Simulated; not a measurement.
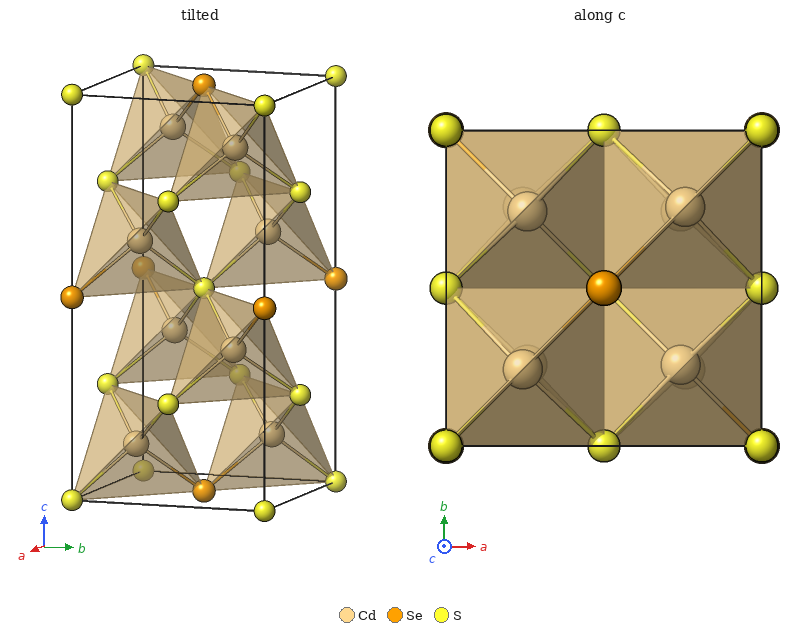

The figure gives a polyhedral picture of the atoms, viewed slightly off an axis and along the c axis. The edges of the conventional unit cell are marked.

Cd4SeS3, space group I-42m (No. 121), a = 5.993 Å, b = 5.993 Å, c = 11.978 Å, α = 90.00°, β = 90.00°, γ = 90.00°. Provenance: a structure type filled with these elements by a generator (whether the compound takes this form wasn't checked). Earlier steps of the study may have refined or changed the cell and positions. The program was used for an electronic-structure calculation on it.

This one geometry was computed with an electronic-structure code (DFT, plane waves, PAW) at three levels of theory: r2SCAN, PBE and LDA.

Q: Which level gives the highest pressure at this volume, and what does that say about its equilibrium volume?

A: Highest: PBE (0.0 GPa), which points to the largest equilibrium volume. Lowest, with the smallest volume: LDA (-4.7 GPa). Levels within 0.5 GPa of each other can't be told apart.

Q: How does the band gap change with the level of theory?

A: LDA: a gap of 0.61 eV, direct; PBE: a gap of 0.89 eV, direct; r2SCAN: a gap of 1.34 eV, direct.

Q: Collect the results in a table.

A:
| level | cutoff (eV) | k-mesh of the run's cell | gap (eV) | pressure (GPa) |
| --- | --- | --- | --- | --- |
| r2SCAN | 500 | 6×6×6 | 1.34 | -1.4 |
| PBE | 420 | 6×6×6 | 0.89 | 0.0 |
| LDA | 420 | 6×6×6 | 0.61 | -4.7 |

Gaps are taken on the k-mesh, the band path or extra points of each run.

Wall time of the runs with 8 atoms in the input: LDA single point, 81 s; PBE single point, 85 s; r2SCAN single point, 2 min. They ran on 4 threads of Arm Neoverse V2. Launch command: `dft run input.yaml --threads 4 --pin off --max-ram 8192MiB --backend cpu --events-out ev --progress --plain --runs-dir out`. The times give a sense of scale, and aren't a controlled comparison. The hosts were shared, and the program was a development build.
